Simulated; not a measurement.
# Electron bands of antimonene 3 layers

Antimonene 3 layers; a = 4.066 Å in the plane. The plot shows bands taken from a PBE calculation by the program (a plane-wave cutoff of 420 eV and 12 × 12 × 1 k-points). Zero is the top of the valence band.

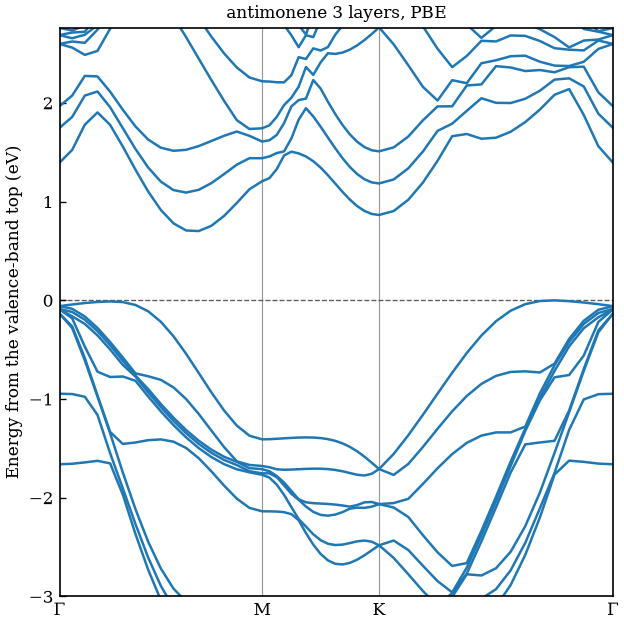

Along this path the valence-band top lies between Γ and K (about 25 % of the way from Γ) and the conduction-band bottom between M and Γ (about 31 % of the way from M). That makes an indirect gap of 0.70 eV. Vertical transitions start at 1.13 eV, between Γ and M (about 50 % of the way from Γ). Another maximum, between Γ and M (about 25 % of the way from Γ), lies only 11 meV lower. Spin–orbit coupling is left out.

| point | highest filled (eV) | lowest empty (eV) | difference (eV) |
| --- | --- | --- | --- |
| Γ | −0.06 | 1.39 | 1.45 |
| M | −1.41 | 1.21 | 2.61 |
| K | −1.71 | 0.86 | 2.57 |

Measured cost: 47 s on 4 threads of Intel Xeon at 2.50GHz (Skylake/Cascade Lake), shared host (SCF, bands and DOS, PBE-D3(BJ), Sb, 6 atoms, k-mesh 12×12×1, cutoff 420 eV).
